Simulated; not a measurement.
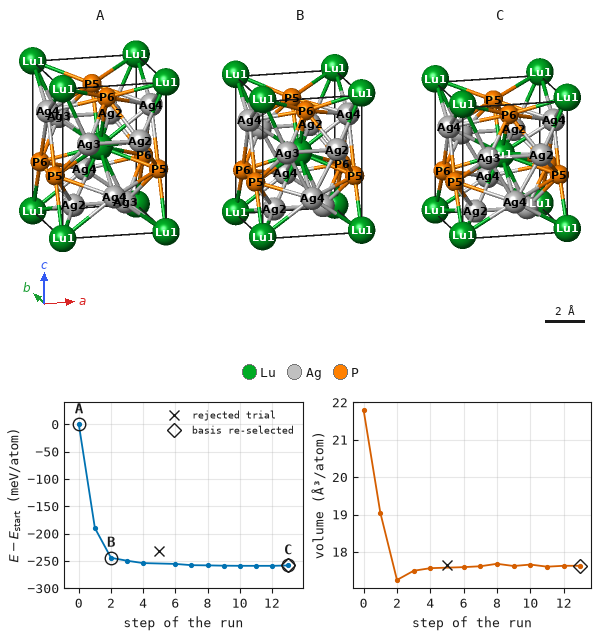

Frames of a relaxation of crystalline LuAg₃P₂ (built on the PrCu3Pd2-44 type type), marked on the history of the run. A ball-and-stick model of the conventional cell (2 times the calculation's cell), seen slightly off an axis. Lengths and directions refer to the drawn axes.

All numbers below come from DFT, PBEsol, plane waves, PAW. Settings: plane-wave cutoff 420 eV; k-point mesh 6 × 6 × 6; occupations fermi dirac; smearing width 0.03 eV; no spin polarisation; cell and atoms relaxed; force threshold 0.01 eV/Å; at most 120 steps.

Q: What happens along the run?

A: The largest moves relative to the cell, 0.21 Å, are those of P5 and P6. P6 goes roughly along [0 −3 1]. Largest moves by element: P 0.21 Å, Lu 0.17 Å, Ag 0.13 Å. The volume changes by −19.1 %, with a 5.497 → 5.563 Å (+1.2 %), b 5.986 → 5.469 Å (−8.6 %), c 7.948 → 6.953 Å (−12.5 %). Near-neighbour distances that change, for instance: P5–P6 3.016 → 2.338 Å, Ag4–P5 3.398 → 2.857 Å, Ag2–Ag4 3.188 → 2.786 Å, Lu1–P5 3.311 → 2.917 Å. Bond angles that change, for instance: Lu1–Ag4–Lu1 107.1° → 120.5°, Lu1–Ag4–Lu1 114.0° → 110.8°, Lu1–Ag4–Lu1 108.9° → 106.4°. The space group stays Imm2 (No. 44). The energy falls by 258 meV per atom in 11 accepted moves (13 points after the start). The largest force component goes from 0.35 to 0.0035 eV/Å. Pressure: −12.93 GPa at the start and −0.02 GPa at the end. The line search rejected the trial step at point 5 of the run, counted from 0. The SCF was repeated once at an unchanged geometry on a basis and grid sized afresh for the cell, which shifted the energy by 0.7 meV per atom at most. Cost: 4.5 min on 2 threads of Intel(R) Xeon(R) Platinum 8488C (Sapphire Rapids), with other jobs on the host, peak memory 0.65 GiB. Energy changes below include the shifts from bases selected anew. From step 0 to 2: Lu and Ag atoms move most (0.10 Å), volume −20.9 %, energy −244 meV per atom. From step 2 to 13: P atoms move most (0.18 Å), volume +2.2 %, energy −14.0 meV per atom.
